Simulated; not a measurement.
# Lattice dynamics of SnPt (model cell, started as wurtzite)

Aim: the vibrations of SnPt (model cell, started as wurtzite), their spectra, and whether the structure is stable.

Main program and level: unnamed code; DFT LDA, scalar-relativistic, plane waves, PAW.

The structure was built from a prototype and need not be the compound's stable phase.

## (1) Starting point

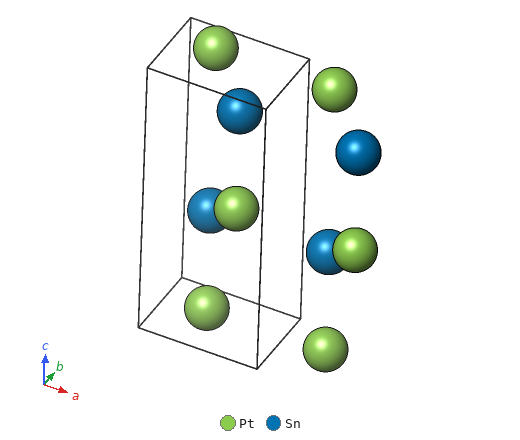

The starting structure, seen slightly off an axis (platinum green, tin blue). 2×1×1 cells are drawn. Some periodic images of atoms are drawn too.

## (2) Rough relaxation

The start is far from rest, so a relaxation with loose tolerances brings it close first.

File input.yaml:

```yaml
crystal:
  lattice:
    - [4.33641, 0.0, 0.0]
    - [-2.16821, 3.75544, 0.0]
    - [0.0, 0.0, 7.08136]
  atoms:
    - { symbol: Pt, position: [0.333333, 0.666667, 0.0] }
    - { symbol: Pt, position: [0.666667, 0.333333, 0.5] }
    - { symbol: Sn, position: [0.333333, 0.666667, 0.375] }
    - { symbol: Sn, position: [0.666667, 0.333333, 0.875] }
kpoints:
  mp_grid: { grid: [6, 6, 4] }
hamiltonian:
  xc: lda
scf:
  occupations: { method: gaussian, width: 0.1 }
output:
  forces: true
  stress: true
  eigenvalues: true
relax:
  adjacent_minimum: "off"
  f_tol: 0.05
  max_steps: 80
  cell: { stress_tol: 0.5 }
```

The run is started by

```sh
dft run input.yaml --threads 4 --pin off --max-ram 7168MiB --backend cpu --events-out ev --progress --plain --runs-dir out
```

Numbers of over 12 decimals in the logs are rounded to 6 here.

Log:

```text
[...]
cell:  # Å, volume = 94.3023 Å³
    - [4.553217, 3.031080362626176e-6, 0]
    - [-2.276611, 3.943200, 0]
    - [0, 0, 5.252368]
  atoms:
    - { symbol: Pt, position: [0.333333, 0.666667, -0.062517] }
    - { symbol: Pt, position: [0.666667, 0.333333, 0.437483] }
    - { symbol: Sn, position: [0.333333, 0.666667, 0.437517] }
    - { symbol: Sn, position: [0.666667, 0.333333, 0.937517] }
[key lines of the parts left out:]
SCF converged after 4 iterations
Free energy (F): -36249.789201 eV
Fermi energy:    12.485643 eV
P = ⅓ Tr σ = -0.1442 GPa (-1.442 kbar)
```

Run time: 78 s. Hardware: 4 threads of Arm Neoverse N1, shared host; peak memory 0.41 GiB.

Step by step:

```csv
step,energy less that of the first step (eV),largest force component (eV/Å),pressure (GPa),volume (Å³)
1,0.0000,0.0424,-8.04,115.32
2,-0.3187,0.0152,3.16,100.05
3,-0.3461,0.0148,-0.72,103.93
4,-0.3492,0.0189,-0.08,103.24
5,-0.3555,0.0324,0.44,102.62
6,-0.3683,0.0579,0.57,102.22
7,-0.3899,0.1165,0.59,101.57
8,-0.4344,0.2660,0.36,100.58
9,-0.5821,0.6111,-0.01,98.18
10,-0.8032,0.8739,0.21,95.27
11,-0.8806,0.1830,4.82,91.33
12,-0.9622,0.0021,0.08,94.07
13,-0.9648,0.0013,-0.15,94.30
14*,-0.9634,0.0014,-0.14,94.30
```

Relaxation steps marked * repeat the geometry before them on a plane-wave basis chosen anew for their cell, so energy and pressure can jump there.

The run keeps the 12 symmetry operations that it works with, so distortions that break them were not tested.

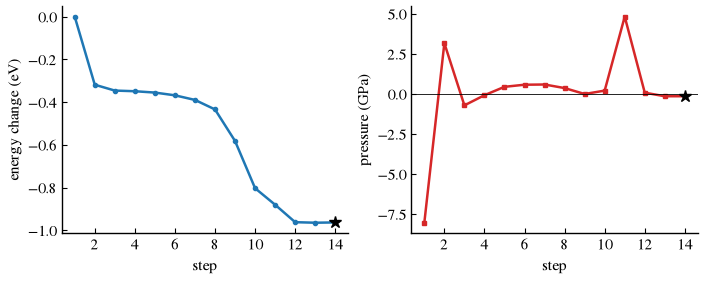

Energy and pressure along the relaxation. Stars mark steps on a basis chosen anew.

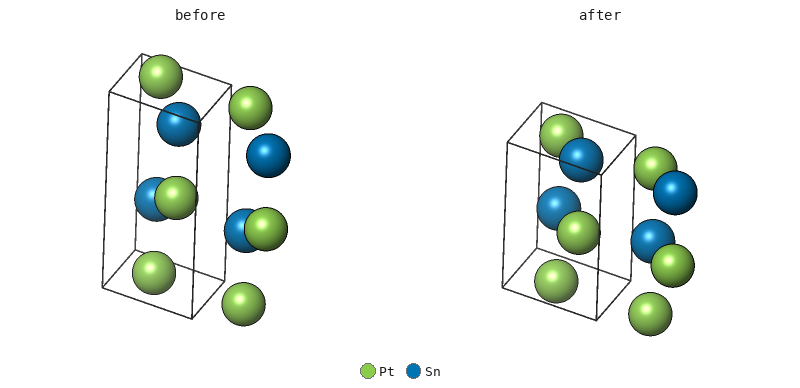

The structure before and after the relaxation, drawn at the same scale.

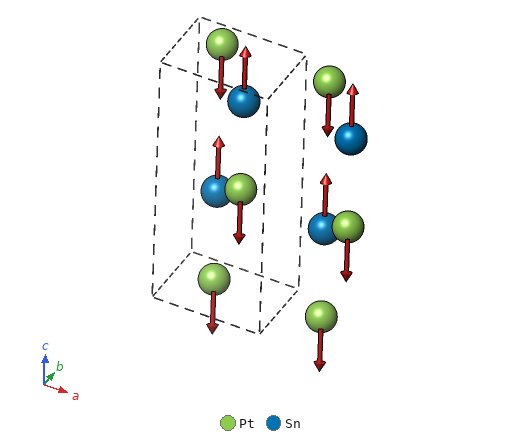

Displacements in the relaxation, exaggerated, measured against the changing cell; the longest in the cell stands for 0.33 Å. 2×1×1 cells are drawn. Some periodic images of atoms are drawn too.

```csv
cell as run,before,after,change
a (Å),4.336,4.553,+5.0 %
b (Å),4.336,4.553,+5.0 %
c (Å),7.081,5.252,-25.8 %
volume (Å³/atom),28.83,23.58,-18.2 %
```

The atoms that moved most (Å, as changes of fractional coordinates times the final cell):

```csv
atom,dx,dy,dz,length
Sn3,0.000,0.000,0.328,0.328
Pt1,0.000,0.000,-0.328,0.328
Pt2,0.000,0.000,-0.328,0.328
Sn4,0.000,0.000,0.328,0.328
```

This step gave:

- pressure: -0.1442 GPa
- volume per atom: 23.58 Å³
- gap on the k-mesh: 0 eV

In this step the volume went from 28.83 to 23.58 Å³/atom.

## (3) Bringing the structure to rest

The cell and atoms are relaxed, since residual forces and stress would shift the frequencies.

File input.yaml:

```yaml
crystal:
  lattice:
    - [4.553216915, 3.0311e-06, 0.0]
    - [-2.2766110825, 3.9432000018, 0.0]
    - [0.0, 0.0, 5.2523675796]
  atoms:
    - { symbol: Pt, position: [0.3333333333, 0.6666666667, -0.0625171271] }
    - { symbol: Pt, position: [0.6666666667, 0.3333333333, 0.4374828729] }
    - { symbol: Sn, position: [0.3333333333, 0.6666666667, 0.4375171271] }
    - { symbol: Sn, position: [0.6666666667, 0.3333333333, 0.9375171271] }
kpoints:
  mp_grid: { grid: [9, 9, 8] }
hamiltonian:
  xc: lda
scf:
  occupations: { method: gaussian, width: 0.1 }
output:
  forces: true
  stress: true
  eigenvalues: true
relax:
  adjacent_minimum: "off"
  f_tol: 0.005
  max_steps: 80
  cell: { stress_tol: 0.05 }
```

Log:

```text
[...]
Crystal: 4 atoms, lattice volume = 94.302 Å³
Basis set: ecut = 420 eV, 1847 PW (Γ)
Bands: 39, of which v1, the nominal top of the filled ones, is band 32 counted from 1 (31 counted from 0)
Symmetry: 12 space group operations
[...]
k-points: 60 of 648 (time reversal used)
[...]
--- Relaxed structure (3 steps of the walk, 3 accepted, 1 SCFs on fresh bases) ---
[...]
cell:  # Å, volume = 94.3044 Å³
    - [4.556030, 3.0329670360352906e-6, 0]
    - [-2.278018, 3.945636, 0]
    - [0, 0, 5.246002]
  atoms:
    - { symbol: Pt, position: [0.333333, 0.666667, -0.062497] }
    - { symbol: Pt, position: [0.666667, 0.333333, 0.437503] }
    - { symbol: Sn, position: [0.333333, 0.666667, 0.437497] }
    - { symbol: Sn, position: [0.666667, 0.333333, 0.937497] }
[key lines of the parts left out:]
SCF converged after 4 iterations
Free energy (F): -36249.836966 eV
Fermi energy:    12.514407 eV
P = ⅓ Tr σ = -0.0227 GPa (-0.227 kbar)
```

The job ended after 44 s (4 threads; peak memory 0.49 GiB; 2.5 min of CPU time).

Step by step:

```csv
step,energy less that of the first step (eV),largest force component (eV/Å),pressure (GPa),volume (Å³)
1,0.0000,0.0014,-0.05,94.30
2,-0.0001,0.0001,0.04,94.24
3,-0.0001,0.0003,-0.02,94.30
4*,-0.0001,0.0003,-0.02,94.30
```

Relaxation steps marked * repeat the geometry before them on a plane-wave basis chosen anew for their cell, so energy and pressure can jump there.

Forces are held to the 12 operations that the run works with; a distortion that breaks them can't arise in this run.

```csv
"conventional cell, symmetrised",before,after,change
a (Å),4.553,4.556,+0.1 %
b (Å),4.553,4.556,+0.1 %
c (Å),5.252,5.246,-0.1 %
volume (Å³/atom),23.58,23.58,+0.0 %
```

Final coordinates:

```cif
data_structure
_symmetry_space_group_name_H-M 'P 1'
_symmetry_Int_Tables_number 1
_cell_length_a 4.5560
_cell_length_b 4.5560
_cell_length_c 5.2460
_cell_angle_alpha 90.000
_cell_angle_beta 90.000
_cell_angle_gamma 120.000
_cell_volume 94.30
loop_
_atom_site_label
_atom_site_type_symbol
_atom_site_fract_x
_atom_site_fract_y
_atom_site_fract_z
_atom_site_occupancy
Pt1 Pt 0.33333 0.66667 0.93750 1
Pt2 Pt 0.66667 0.33333 0.43750 1
Sn3 Sn 0.33333 0.66667 0.43750 1
Sn4 Sn 0.66667 0.33333 0.93750 1
```

This step gave:

```yaml
pressure: -0.02274 GPa
```

In this step the volume went from 23.58 to 23.58 Å³/atom.

## (4) Tight relaxation

Phonons need a cell at rest on their own settings, so the relaxation is repeated with tight tolerances on forces and stress on the k mesh and occupations of the first response run.

File input.yaml:

```yaml
crystal:
  lattice:
    - [4.556029846, 3.033e-06, 0.0]
    - [-2.2780175496, 3.9456360706, 0.0]
    - [0.0, 0.0, 5.2460015341]
  atoms:
    - { symbol: Pt, position: [0.3333333333, 0.6666666667, -0.0624966187] }
    - { symbol: Pt, position: [0.6666666667, 0.3333333333, 0.4375033813] }
    - { symbol: Sn, position: [0.3333333333, 0.6666666667, 0.4374966187] }
    - { symbol: Sn, position: [0.6666666667, 0.3333333333, 0.9374966187] }
kpoints:
  mp_grid: { grid: [10, 10, 8] }
hamiltonian:
  xc: lda
scf:
  occupations: { method: methfessel_paxton, width: 0.15 }
output:
  forces: true
  stress: true
  eigenvalues: true
relax:
  adjacent_minimum: "off"
  f_tol: 0.001
  max_steps: 60
  cell: { stress_tol: 0.01 }
```

Log:

```text
[...]
Crystal: 4 atoms, lattice volume = 94.304 Å³
Basis set: ecut = 420 eV, 1847 PW (Γ)
Bands: 39, of which v1, the nominal top of the filled ones, is band 32 counted from 1 (31 counted from 0)
Symmetry: 24 space group operations
[...]
k-points: 70 of 800
[...]
--- Relaxed structure (4 steps of the walk, 4 accepted, 1 SCFs on fresh bases) ---
[...]
cell:  # Å, volume = 94.3486 Å³
    - [4.552702, 3.0307526339460302e-6, 0]
    - [-2.276353, 3.942754, 0]
    - [0, 0, 5.256137]
  atoms:
    - { symbol: Pt, position: [0.333333, 0.666667, -0.062500] }
    - { symbol: Pt, position: [0.666667, 0.333333, 0.437500] }
    - { symbol: Sn, position: [0.333333, 0.666667, 0.437500] }
    - { symbol: Sn, position: [0.666667, 0.333333, 0.9375] }
[key lines of the parts left out:]
SCF converged after 4 iterations
Free energy (F): -36249.828172 eV
Fermi energy:    12.518347 eV
P = ⅓ Tr σ = -0.0005 GPa (-0.005 kbar)
```

The job ended after 40 s (4 threads; peak memory 0.52 GiB; 2.1 min of CPU time).

Step by step:

```csv
step,energy less that of the first step (eV),largest force component (eV/Å),pressure (GPa),volume (Å³)
1,0.0000,0.0000,0.07,94.30
2,-0.0001,0.0000,-0.05,94.39
3,-0.0002,0.0000,0.04,94.31
4,-0.0001,0.0000,0.00,94.35
5*,-0.0002,0.0000,0.00,94.35
```

Relaxation steps marked * repeat the geometry before them on a plane-wave basis chosen anew for their cell, so energy and pressure can jump there.

Forces are held to the 24 operations that the run works with; a distortion that breaks them can't arise in this run.

```csv
"conventional cell, symmetrised",before,after,change
a (Å),4.556,4.553,-0.1 %
b (Å),4.556,4.553,-0.1 %
c (Å),5.246,5.256,+0.2 %
volume (Å³/atom),23.58,23.59,+0.0 %
```

Final coordinates:

```xyz
4
Lattice="4.5527 0.0000 0.0000 -2.2764 3.9428 0.0000 0.0000 0.0000 5.2561" Properties=species:S:1:pos:R:3 pbc="T T T"
Pt    0.0000    2.6285   -0.3285
Pt    2.2763    1.3143    2.2996
Sn    0.0000    2.6285    2.2996
Sn    2.2763    1.3143    4.9276
```

This step gave:

* pressure: -4.65e-4 GPa
* volume per atom: 23.59 Å³

The forces vanish by symmetry and the pressure is 0.000 GPa, within the tolerances set. The cell now holds 23.59 Å³/atom. Within 0.01 Å the structure now has space group P6_3/mmc, not the P6_3mc of the start.

## (5) Modes at Γ

The zone centre comes first: it holds the modes that light can see, as far as symmetry allows. No field response is asked, since the mesh shows no gap.

input.yaml, the sections that differ from step 4:

```yaml
crystal:
  lattice:
    - [4.5527016667, 3.0308e-06, 0.0]
    - [-2.2763534581, 3.9427537838, 0.0]
    - [0.0, 0.0, 5.2561365379]
  atoms:
    - { symbol: Pt, position: [0.3333333333, 0.6666666667, -0.0625] }
    - { symbol: Pt, position: [0.6666666667, 0.3333333333, 0.4375] }
    - { symbol: Sn, position: [0.3333333333, 0.6666666667, 0.4375] }
    - { symbol: Sn, position: [0.6666666667, 0.3333333333, 0.9375] }
output:
  eigenvalues: true
phonons:
  method: dfpt
# kpoints, hamiltonian, scf: as in step 4
# relax: removed
```

Log:

```text
[...]
Crystal: 4 atoms, lattice volume = 94.349 Å³
Basis set: ecut = 420 eV, 1847 PW (Γ), exchange–correlation on 64×64×80 points (8 copies of the dense FFT grid, shifted against one another)
Bands: 39, of which v1, the nominal top of the filled ones, is band 32 counted from 1 (31 counted from 0)
Symmetry: 24 space group operations
k-points: 227 of 800 (irreducible under 2 space group operations, time reversal used)
[...]
SCF iter   1: F=—  HF=-36249.841096 eV  |F-HF|=—  |Δ(HF+E_count)|=         —  Δρ=7.74e-3  dr2=3.84e-2  ethr=1.77e-3  ⟨swp⟩=6.6  Hψ=35369  notcnv=0  defer=15
[...]
SCF iter   9: F=-36249.828173 eV  HF=-36249.828173 eV  |F-HF|=2.18e-11  |Δ(HF+E_count)|=  7.28e-12  S|Δr|=    0.00e0  Δρ=1.85e-8  dr2=2.58e-13  ethr=1.00e-12  ⟨swp⟩=10.8  Hψ=44621  notcnv=0
SCF 1 converged in 9 iterations: F = -36249.828173 eV  dr2 = 2.58e-13
[...]
DFPT response loops at Γ: preconditioner auto → Kerker (q_TF=auto, 2.557 Å⁻¹) (partly filled bands, converged f_vac=0.090); β = 1.00, the filter's whole step (`scf.mixing.beta` (0.50) is not read by the response loops under this deck's `scf.mixing.preconditioner`; to damp them name `kerker` or `kerker_dos`, under which they read `scf.mixing.beta`, and type it under 1.00, their step now; both keys bind the ground state too); Broyden in place of MSR1
SCF converged after 9 iterations
[...]
Free energy (F): -36249.828173 eV
[...]
Internal energy: -36249.825227 eV  (E = F + TS)
E sigma→0 (E₀):  -36249.827436 eV
Entropy (-TS):   -0.002946 eV (-0.736 meV/atom)
Fermi energy:    12.518347 eV
[...]
--- Band table (eV; the first three rows and the last of 227) ---
  k-point 0: bands = [... 28 lower, 10.0901, 10.0901, 11.9065, 14.1985, 14.1985, 14.6811, 15.7473, 17.7379, ... 3 higher]
  k-point 1: bands = [... 28 lower, 10.1023, 10.1023, 12.7922, 14.3252, 14.3252, 14.6647, 15.4001, 17.7437, ... 3 higher]
  k-point 2: bands = [... 28 lower, 10.1104, 10.1104, 14.3261, 14.6925, 14.6925, 14.7743, 14.9025, 17.4234, ... 3 higher]
  k-point 226: bands = [... 28 lower, 10.1797, 10.2398, 10.9755, 11.3324, 12.4797, 13.8384, 14.5427, 15.3516, ... 3 higher]
--- Phonons (Γ-DFPT): 4 representative perturbations + reference, on 227 of 800 k-points (Σ response iterations 12) ---
  k mesh reduced under 2 symmetry operations, with k and −k counted as one. Each operation leaves every solved perturbation unchanged. A smaller set is not used because it would not reduce the number of displacements times k-points to solve
  ASR residual: 6.735e-5 → 0.000e0 eV/Å²; symmetrization residual: 2.917e-4 eV/Å²
  ASR residual per site (eV/Å²): 5.29e-5 5.29e-5 6.74e-5 6.74e-5
  Γ frequencies (cm⁻¹): -73.59 -32.94 -32.94 0.00 0.00 0.00 168.90 168.90 171.43 180.19 180.19 201.64
  non-analytic LO–TO correction: not included (Born effective charges unavailable; polar crystals: no LO–TO splitting at Γ)
```

It took 4.1 min on 4 threads; peak memory 2.5 GiB; 13 min of CPU time.

This step gave:

```yaml
sum_rule_residual_before_enforcement: 6.74e-5 eV/Å²
point_group: 6/mmm
highest_optical_mode_at_the_zone_centre_no_lo_to_term: 201.6 cm⁻¹
lowest_optical_zone_centre_mode: -73.59 cm⁻¹
```

Patterns of degenerate modes are one choice out of their space. Modes at Γ, with each element's share of the kinetic energy (negative means imaginary):

```csv
mode,frequency (cm⁻¹),symmetry,Pt %,Sn %
1,-73.6,B1g,60,40
2,-32.9,E2g,64,36
3,-32.9,E2g,64,36
4,0.0,acoustic,62,38
5,0.0,acoustic,62,38
6,0.0,acoustic,62,38
7,168.9,E1u,38,62
8,168.9,E1u,38,62
9,171.4,A2u,38,62
10,180.2,E2g,36,64
11,180.2,E2g,36,64
12,201.6,B1g,40,60
```

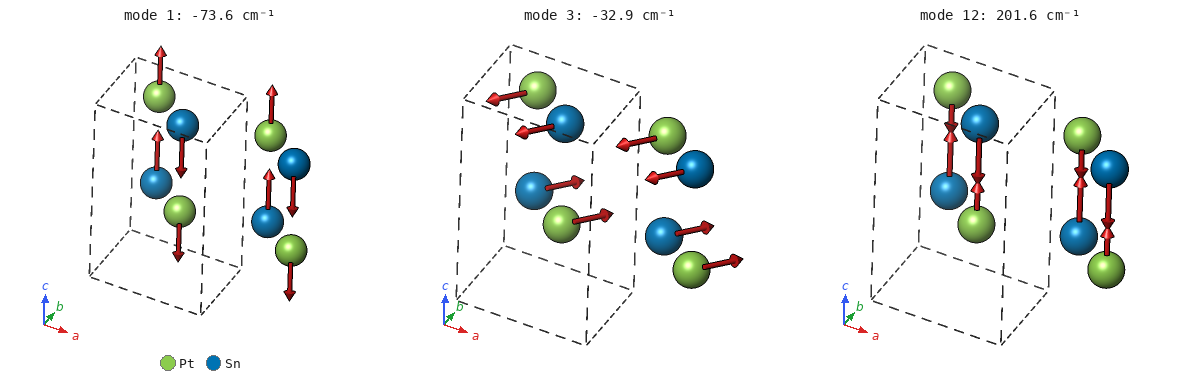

Displacement patterns of modes 1, 3 and 12 at Γ; arrows are exaggerated. 2×1×1 cells are drawn.

Before it was imposed, the acoustic sum rule was missed by 6.7e-5 eV/Å². Small misses are needed for a sound result but don't prove that mesh and cutoff are converged. The lowest optical mode is imaginary, 73.6i cm⁻¹, so the energy falls along it.

[end of part 1 of 2]

[Logs are printed without paths, hosts, clocks, repeated set-up lines and the standing remarks that a program may print on its own settings, such as how far it seeks lower states.]

[Hosts, paths, dates, database ids (printed as entryN), source tags and the programs' standing remarks are cut or masked in the printed files.]
